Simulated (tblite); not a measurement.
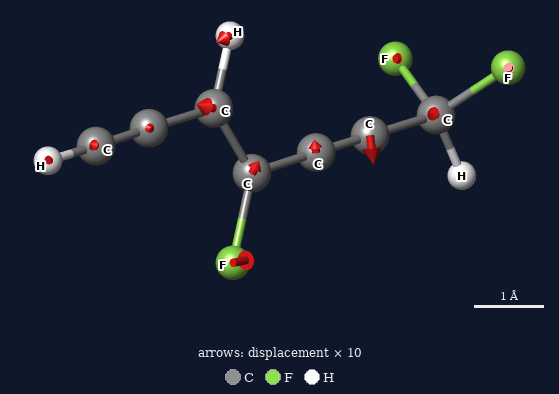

This is a relaxation of C₇H₃F₃. The starting structure is drawn; red arrows show the displacements, magnified 10 times. The two geometries are superimposed by the best rigid fit.

A ball-and-stick model, seen from a free direction.

These are results of tblite, GFN2-xTB geometry optimisation, gas phase, not measurements. 

Describe the change and its energy.

Answer. The atom that moves furthest after the best rigid fit is an F atom (0.058 Å). Largest moves by element: F 0.058 Å, C 0.043 Å, H 0.027 Å. Among the contacts that change: C–C 1.430 → 1.402 Å, C–H 1.082 → 1.104 Å, C–H 1.070 → 1.049 Å, C–C 1.327 → 1.343 Å. Among the angles between lasting bonds that change: C–C–C 179.7° → 175.0°, C–C–C 179.2° → 176.4°, C–C–F 108.7° → 111.1°. Over 25 geometry steps the energy falls by 1.69 kcal/mol. Cost: 0.24 s on 1 thread of Arm Neoverse N1 (shared host).
